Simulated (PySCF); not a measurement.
C$_{3}$H$_{5}$FO$_{2}$Si$_{2}$

The calculation's input:

```
{"job": {"xc": "CAM-B3LYP", "basis": "pcSseg-1", "solvent": "methanol", "kind": "nmr", "pop": true}, "charge": 0, "multiplicity": 1}
C      2.885524     1.422069     0.263845
C      1.879300     0.987364    -0.230414
Si     0.342854     0.331040    -1.016914
C     -0.038557    -1.442169    -0.361385
O     -1.301478    -1.375024     0.291914
Si    -1.957824     0.083327     0.512956
F     -3.403664     0.123132    -0.162471
O     -0.963876     1.051136    -0.345326
H      3.762852     1.801759     0.704452
H      0.245272     0.486661    -2.460616
H      0.696381    -1.799219     0.365916
H     -0.117933    -2.197807    -1.145734
H     -2.033239     0.528218     1.877354
```

Run with:

```sh
OMP_NUM_THREADS=1 python ens_run.py task.json out
```

Geometry: GFN2-xTB.

The calculation used CAM-B3LYP/pcSseg-1, SCF density, in a methanol solvent model, non-relativistic (PySCF 2.14.0).

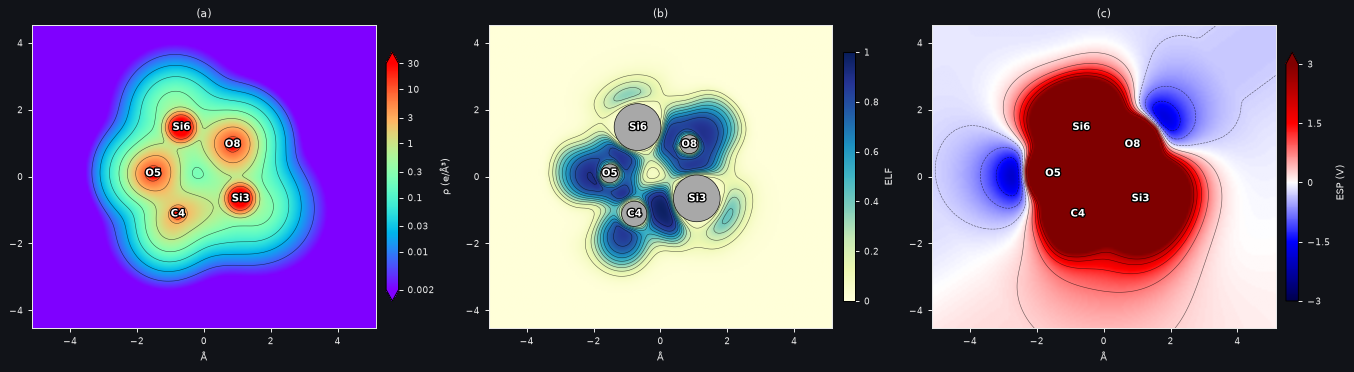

Figure 1. (a) total electron density; (b) electron localisation function; (c) electrostatic potential on the plane of atoms O5, Si6 and O8. Grey discs cover the atomic cores in the ELF map.

Question: What do the fields say about this system?

Answer: The plane passes through Si, C and O nuclei. C–O (1.42 Å): ρ is about 1.9 e/Å³ halfway, with its minimum of 1.6 e/Å³ about 0.5 Å from C; the ELF peaks at about 0.85 between the atoms, as expected for a polar covalent bond. Si–O (1.61 Å): ρ at the midpoint is about 1.3 e/Å³; the ELF peaks at about 0.85 between the atoms: a short, strongly polar bond. C–Si (1.93 Å): ρ at the midpoint is about 0.94 e/Å³; the ELF peaks at about 1 between the atoms, as expected for localised, covalent bonding. The ELF also peaks beside O5 and O8, away from the bonds: lone-pair regions. In this plane, outside the dense part of the molecule, the potential is most negative (−1.9 V) near O5.

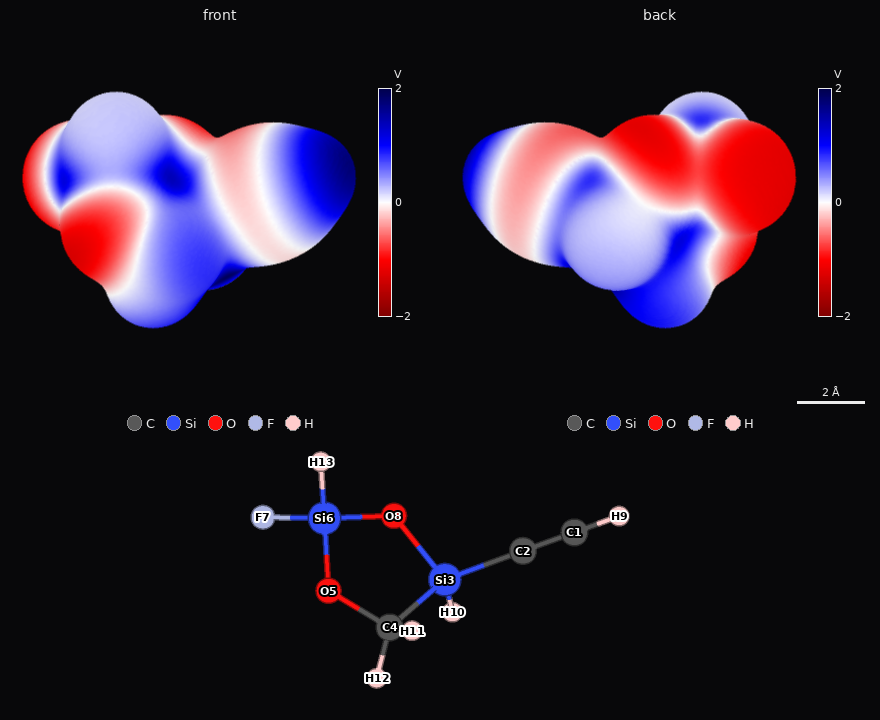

Figure 2. The electrostatic potential painted on the density surface at 0.001 e/bohr³, seen from the front and from behind; red is negative and blue positive. The bare structure is drawn below in the same view.

Question: Which sites attract a positive test charge, and which a negative one?

Answer: A positive charge is drawn to the negative regions and a negative charge to the positive ones. The most negative region (about −1.2 V, or −28 kcal/mol for a unit charge) lies over O5, F7 and O8, the most positive (about +1.7 V, or +39 kcal/mol for a unit charge) over Si3 and H9.

Cost: the CAM-B3LYP/pcSseg-1 NMR shielding run behind this (13 atoms in its input) took 30 s of wall time on one thread of Arm Neoverse V2, with a peak memory of 0.93 GiB. The host was shared with other jobs.
